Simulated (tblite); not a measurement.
Property calculation of MgN$_{2}$H$_{4}$

System: MgN$_{2}$H$_{4}$ (Mg(NH2)2), SMILES [NH2][Mg][NH2].
Method: GFN1-xTB, U-SCC (tblite 0.8.0).

The geometry was optimised with GFN1-xTB.

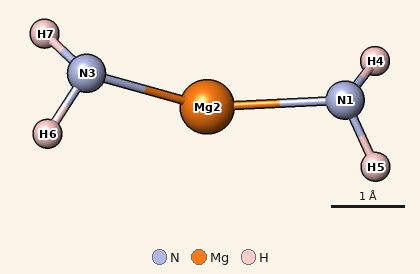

**Figure 1.** The input geometry (ball-and-stick view, seen at a tilt; atoms are numbered from 1 in the order of the input). Sticks mark near contacts. Bond lengths as drawn: H–N 1.01 to 1.02 Å and Mg–N 1.92 Å.

### Input file (xtb_job.py)
```python
import json
import numpy as np
from tblite.interface import Calculator
from tblite.interface import symbols_to_numbers

symbols = list(map(str, np.loadtxt("geom.xyz", skiprows=2, usecols=0, dtype=str, ndmin=1)))
numbers = np.array(symbols_to_numbers(symbols))
positions = np.loadtxt("geom.xyz", skiprows=2, usecols=(1, 2, 3), ndmin=2) / 0.529177210903

def run(charge, uhf):
    tb = Calculator("GFN1-xTB", numbers, positions, charge=charge, uhf=uhf)
    tb.set("verbosity", 0)
    tb.add("spin-polarization", 1.0)
    return tb.singlepoint()

states = [[0, 0], [0, 2], [0, 4]]  # charge, unpaired electrons
runs = [run(q, n) for q, n in states]
e = np.array([x.get('energy') for x in runs])
for (q, n), x in zip(states, e):
    print(f"charge {q:+d}, {n} unpaired: E = {x:.8f} Eh, relative {(x - e[0]) * 27.211386:.4f} eV")
out = {k: np.asarray(runs[0].get(k)).tolist() for k in ("energy", "gradient", "charges", "dipole", "orbital-energies", "orbital-occupations")}
out.update(symbols=symbols, positions=(positions * 0.529177210903).tolist(), state_energies=e.tolist(), state_charges=[x.get("charges").tolist() for x in runs])
json.dump(out, open("results.json", "w"))
```

### File geom.xyz
```
7

N     -1.822300     0.284957     0.115264
Mg    -0.002453    -0.283876    -0.123352
N      1.826942     0.252179     0.118138
H     -2.307258    -0.336926     0.754679
H     -2.338786     0.227343    -0.756571
H      2.306835     0.288255    -0.775829
H      2.337020    -0.431932     0.667671
```

Run on 1 thread of AMD EPYC (Zen 3), 176 GiB of memory available, shared host.

Launched with:
```bash
python xtb_job.py
```

### Log
```
charge +0, 0 unpaired: E = -9.23183120 Eh, relative 0.0000 eV
charge +0, 2 unpaired: E = -9.14891161 Eh, relative 2.2564 eV
charge +0, 4 unpaired: E = -8.89050425 Eh, relative 9.2880 eV
```

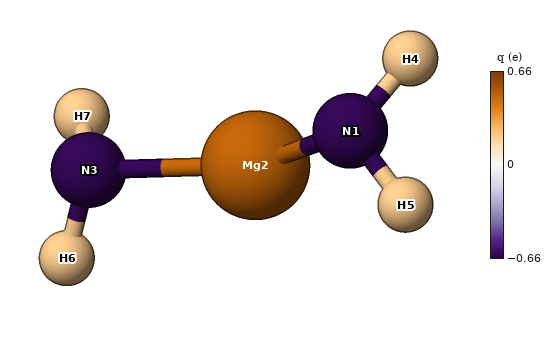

**Figure 2.** Mulliken charges, as the colour of each atom (ball-and-stick view, seen at a tilt; atoms are numbered from 1 in the order of the input). By element: N −0.63, Mg +0.48 and H +0.19 e.

### Key numbers

| quantity | value |
| --- | --- |
| outcome | converged |
| total energy | −9.231831 hartree |
| basis functions | 20 |
| largest force | 0.005 eV/Å |
| HOMO | −9.98 eV |
| LUMO | −7.62 eV |
| dipole moment | 4.33 D |
| peak memory | 0.067 GiB |

Time and hardware: the tblite run behind this (7 atoms in its input) took 0.18 s of wall time on one thread of AMD EPYC 7R43 (Zen 3). The machine was shared with other jobs, which can slow a run.
